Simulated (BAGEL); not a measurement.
**CASPT2(6,7)/6-31G(d) (density fitting with qzvpp-jkfit, spherical functions) run of BH3 (SMILES [H]B([H])[H])**

Aim: the vertical singlet–triplet gap of BH3 at CASPT2(6,7)/6-31G* (density fitting with qzvpp-jkfit, spherical functions), from 2 runs. 

Program for the calculation: BAGEL 1.2.2.

12 further runs of the same task are left out: 12 set aside as unsound or not needed.

**1. The system as given**

The species is BH3 (4 atoms), meant as a singlet with charge 0. SMILES: `[H]B([H])[H]`. The coordinates come from a GFN2-xTB relaxation.

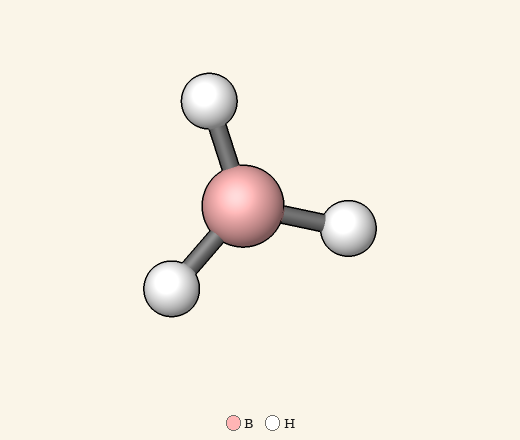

Viewed from a chosen angle; boron pink, hydrogen white.

**2. The energy at CASPT2(6,7)/6-31G(d) (density fitting with qzvpp-jkfit, spherical functions)**

calc.json reads:

```json
{ "bagel": [

{
  "title": "molecule",
  "basis": "6-31gs.json",
  "df_basis": "qzvpp-jkfit",
  "angstrom": true,
  "geometry": [
    { "atom": "B", "xyz": [    0.000060,    0.000030,   -0.001400 ] },
    { "atom": "H", "xyz": [    1.163870,   -0.030320,    0.015280 ] },
    { "atom": "H", "xyz": [   -0.555340,    1.023410,   -0.018650 ] },
    { "atom": "H", "xyz": [   -0.608600,   -0.993120,    0.004770 ] }
  ]
},
{ "title": "hf" },
{ "title": "casscf", "nstate": 1, "nact": 7, "nclosed": 1, "maxiter": 200, "natocc": true },
{ "title": "print", "file": "orbitals.molden", "orbitals": true },
{ "title": "smith", "method": "caspt2", "ms": true, "xms": true, "sssr": true, "shift": 0.0, "ncore": 1 }

]}
```

The basis set 6-31G* is read from a file made from the Basis Set Exchange's data (not shown).

Run with:

```bash
$ BAGEL_NUM_THREADS=1 BAGEL calc.json > calc.out
```

What it wrote:

```text
* using 1 threads per process

  ===============================================================
  ===============================================================

  *** Geometry ***

  { "atom" : "B", "xyz" : [      0.000113,      0.000057,     -0.002646 ] },
  { "atom" : "H", "xyz" : [      2.199396,     -0.057296,      0.028875 ] },
  { "atom" : "H", "xyz" : [     -1.049441,      1.933965,     -0.035243 ] },
  { "atom" : "H", "xyz" : [     -1.150087,     -1.876725,      0.009014 ] },

  Number of auxiliary basis functions:      129

  Since a DF basis is specified, we compute 2- and 3-index integrals:
    o Being stored without compression. Storage requirement is 0.000 GB

  Number of basis functions:       20
  Number of electrons      :        8

    * METHOD: MOLECULE                             0.01

  *** RHF ***

  === Nuclear Repulsion ===
     7.6030819077

      * DIIS with orbital gradients will be used.

  === RHF iteration (6-31gs.json) ===
      0        -26.37272111          0.01973523           0.00
      1        -26.38749862          0.00454897           0.00
      2        -26.38849573          0.00025872           0.00
      3        -26.38850213          0.00004396           0.00
      4        -26.38850231          0.00000351           0.00
      5        -26.38850231          0.00000036           0.00
      6        -26.38850231          0.00000006           0.00
      7        -26.38850231          0.00000001           0.00
    * SCF iteration converged.

    * Permanent dipole moment:
           (   -0.000192,    -0.000117,     0.002090) a.u.

    * METHOD: HF                                   0.02

  ---------------------------
      CASSCF calculation
  ---------------------------

    * nstate   :      1
    * nclosed  :      1
    * nact     :      7
    * nvirt    :     12
  === CASSCF iteration (6-31gs.json) ===

    * Using the second-order algorithm

      0  0       -26.40189905     3.29e-03      0.01

      1  0       -26.42824286     4.16e-03      0.01

      2  0       -26.43291271     1.20e-03      0.01

      3  0       -26.43432662     1.02e-03      0.01

      4  0       -26.43487062     5.85e-04      0.01

[... 105 lines of this table left out ...]

     58  0       -26.43891444     1.12e-08      0.01

     59  0       -26.43891444     6.04e-09      0.01

    * Second-order optimization converged. *

     guess   0:   closed 111....              open .......

  === FCI iteration ===

      0  0       -26.38826130     8.77e-03      0.00
      1  0       -26.43701083     2.04e-03      0.00
      2  0       -26.43885893     3.77e-04      0.00
      3  0       -26.43891280     6.22e-05      0.00
      4  0       -26.43891439     1.05e-05      0.00
      5  0       -26.43891444     2.22e-06      0.00
      6  0       -26.43891444     4.61e-07      0.00
      7  0       -26.43891444     7.51e-08      0.00
      8  0       -26.43891444     1.38e-08      0.00
      9  0       -26.43891444     2.37e-09      0.00
     10  0       -26.43891444     4.08e-10      0.00
     11  0 *     -26.43891444     8.14e-11      0.00

     * ci vector, state   0, <S^2> = 0.0000
       222....    -0.9862501301
       22...2.     0.0592070668
       2.2.2..     0.0551983833

    * METHOD: CASSCF                               0.63

    * METHOD: PRINT                                0.00

  === SMITH program ===

    * freezing 1 orbital

    * Approximate memory requirement for SMITH calulation per MPI process:
      o Storage requirement for T-amplitude, lambda, and residual is 0.00 GB
      o Storage requirement for MO integrals is 0.00 GB
    * Calculating and saving rdm4f

    * Zeroth order energy : state  0       -3.3061345668

    * CASPT2 iteration is performed using redundant basis

      ---- iteration ----

        0    -0.03368053     0.00914843      0.02
        1    -0.03416348     0.00126243      0.02
        2    -0.03417851     0.00015763      0.02
        3    -0.03417867     0.00002359      0.02
        4    -0.03417867     0.00000305      0.02
        5    -0.03417867     0.00000042      0.02

      -------------------

    * CASPT2 energy : state  0      -26.4730931128
        reference weight              0.9874293217

    * METHOD: SMITH                                0.37

  ===============================================================
```

Run time: 1.2 s. Hardware: 1 thread of Arm Neoverse V2, shared host.

**3. The triplet, same level**

calc.json reads:

```json
{ "bagel" : [

{
  "title" : "molecule",
  "basis" : "6-31gs.json",
  "df_basis" : "qzvpp-jkfit",
  "angstrom" : true,
  "geometry" : [
    { "atom" : "B", "xyz" : [       0.000060,       0.000030,      -0.001400 ] },
    { "atom" : "H", "xyz" : [       1.163870,      -0.030320,       0.015280 ] },
    { "atom" : "H", "xyz" : [      -0.555340,       1.023410,      -0.018650 ] },
    { "atom" : "H", "xyz" : [      -0.608600,      -0.993120,       0.004770 ] }
  ]
},

{
  "title" : "hf"
},

{
  "title" : "casscf",
  "nstate" : 1,
  "nact" : 7,
  "nclosed" : 1,
  "nspin" : 2,
  "maxiter" : 200,
  "natocc" : true
},

{
  "title" : "print",
  "file" : "orbitals.molden",
  "orbitals" : true
},

{
  "title" : "smith",
  "method" : "caspt2",
  "ms" : true,
  "xms" : true,
  "sssr" : true,
  "shift" : 0.0,
  "ncore" : 1
}

]}
```

The basis set 6-31G* is read from a file made from the Basis Set Exchange's data (not shown).

Run with:

```bash
$ BAGEL_NUM_THREADS=1 BAGEL calc.json > calc.out
```

What it wrote:

```text
* using 1 threads per process

  ===============================================================
  ===============================================================

  *** Geometry ***

  { "atom" : "B", "xyz" : [      0.000113,      0.000057,     -0.002646 ] },
  { "atom" : "H", "xyz" : [      2.199396,     -0.057296,      0.028875 ] },
  { "atom" : "H", "xyz" : [     -1.049441,      1.933965,     -0.035243 ] },
  { "atom" : "H", "xyz" : [     -1.150087,     -1.876725,      0.009014 ] },

  Number of auxiliary basis functions:      129

  Since a DF basis is specified, we compute 2- and 3-index integrals:
    o Being stored without compression. Storage requirement is 0.000 GB

  Number of basis functions:       20
  Number of electrons      :        8

    * METHOD: MOLECULE                             0.01

  *** RHF ***

  === Nuclear Repulsion ===
     7.6030819077

      * DIIS with orbital gradients will be used.

  === RHF iteration (6-31gs.json) ===
      0        -26.37272111          0.01973523           0.00
      1        -26.38749862          0.00454897           0.00
      2        -26.38849573          0.00025872           0.00
      3        -26.38850213          0.00004396           0.00
      4        -26.38850231          0.00000351           0.00
      5        -26.38850231          0.00000036           0.00
      6        -26.38850231          0.00000006           0.00
      7        -26.38850231          0.00000001           0.00
    * SCF iteration converged.

    * Permanent dipole moment:
           (   -0.000192,    -0.000117,     0.002090) a.u.

    * METHOD: HF                                   0.02

  ---------------------------
      CASSCF calculation
  ---------------------------

    * nstate   :      1
    * nclosed  :      1
    * nact     :      7
    * nvirt    :     12
  === CASSCF iteration (6-31gs.json) ===

    * Using the second-order algorithm

      0  0       -26.17472082     2.52e-02      0.01

      1  0       -26.21206363     4.59e-03      0.01

      2  0       -26.22286379     1.05e-03      0.01

[... 207 lines of this table left out ...]

    107  0       -26.22355716     9.60e-09      0.01

    * Second-order optimization converged. *

     guess   0:   closed 11.....              open ..11...

  === FCI iteration ===

      0  0       -26.17552272     9.28e-03      0.00
      1  0       -26.22008009     2.59e-03      0.00
      2  0       -26.22324973     7.52e-04      0.00
      3  0       -26.22351434     2.33e-04      0.00
      4  0       -26.22355123     1.07e-04      0.00
      5  0       -26.22355668     3.22e-05      0.00
[... 10 lines of this table left out ...]
     16  0       -26.22355716     3.25e-10      0.00
     17  0 *     -26.22355716     7.50e-11      0.00

     * ci vector, state   0, <S^2> = 2.0000
       22aa...     0.9798990112
       a2ba..a    -0.0717996226
       a2aba..    -0.0649018400
       2.2aa..     0.0643606743
       ab2a.a.    -0.0552327933
       2.aa.2.    -0.0543657189

    * METHOD: CASSCF                               1.13

    * METHOD: PRINT                                0.00

  === SMITH program ===

    * freezing 1 orbital

    * Approximate memory requirement for SMITH calulation per MPI process:
      o Storage requirement for T-amplitude, lambda, and residual is 0.00 GB
      o Storage requirement for MO integrals is 0.00 GB
    * Calculating and saving rdm4f

    * Zeroth order energy : state  0       -2.6974663184

    * CASPT2 iteration is performed using redundant basis

      ---- iteration ----

        0    -0.04574887     0.00685042      0.02
        1    -0.04621119     0.00081858      0.02
        2    -0.04622212     0.00010319      0.02
        3    -0.04622225     0.00001253      0.02
        4    -0.04622225     0.00000180      0.02
        5    -0.04622225     0.00000020      0.02

      -------------------

    * CASPT2 energy : state  0      -26.2697794091
        reference weight              0.9807565371

    * METHOD: SMITH                                0.37

  ===============================================================
```

It took 1.7 s on 1 thread of Arm Neoverse V2, shared host.

**4. Results**

Level: CASPT2(6,7)/6-31G* (density fitting with qzvpp-jkfit, spherical functions), 1 core orbital frozen.

| quantity | value |
| --- | --- |
| singlet: total energy | -26.47309 Eh |
| triplet: total energy | -26.26978 Eh |
| vertical energy of the triplet above the singlet | 5.532 eV |

What this shows: At this shape the triplet lies 5.53 eV (128 kcal/mol) above the singlet.
